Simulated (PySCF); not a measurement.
# C3H7NO2: the cost of one run

Programs: PySCF 2.14.0, with density-fitted response routines of our own. Each step states its level of theory. These are calculated values for one molecule in the gas phase, unless marked as measured. Atoms count from 0, in the outputs and in this text.

## (1) Starting geometry

13 atoms, charge 0, multiplicity 1; geometry from: GFN2-xTB. The atoms were then displaced at random by about 0.01 Å, so the start is not that level's minimum.

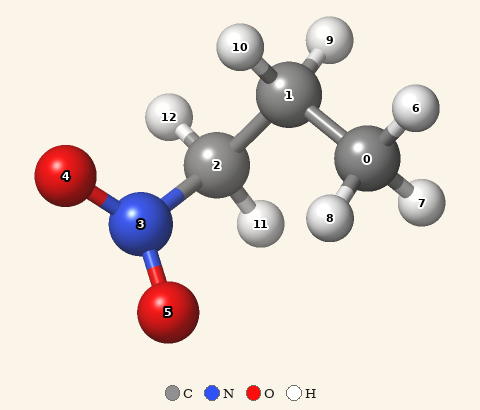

The starting geometry (carbon grey, nitrogen blue, oxygen red, hydrogen white), atoms numbered; sticks join atoms by distance.

## (2) Geometry optimisation at PBE0-D3(BJ)/def2-SVP

What the job is given:

```
{"job": {"xc": "PBE0", "basis": "def2-SVP", "d3": "d3bj", "grid": 1, "shake": 0.01, "kind": "geom"}, "charge": 0, "multiplicity": 1}
C     -1.418140     0.436510     0.189920
C     -0.508480    -0.737150     0.052610
C      0.796780    -0.360090    -0.638470
N      1.638490     0.476900     0.289400
O      2.248220    -0.107970     1.124120
O      1.524770     1.677590     0.166270
H     -2.324920     0.175070     0.730710
H     -1.718740     0.830430    -0.801000
H     -0.962180     1.284570     0.739790
H     -0.986510    -1.515230    -0.527040
H     -0.288780    -1.152110     1.048300
H      0.635220     0.219990    -1.529860
H      1.370060    -1.245400    -0.855070
```

Started as:

```console
$ OMP_NUM_THREADS=1 python probes_run.py task.json out
```

One launch serves the whole session: the jobs run in the order shown.

Q: Estimate the wall time and peak memory of this first job on 1 thread of Arm Neoverse V2, shared host.

About 70 s, with a peak of 0.52 GiB.
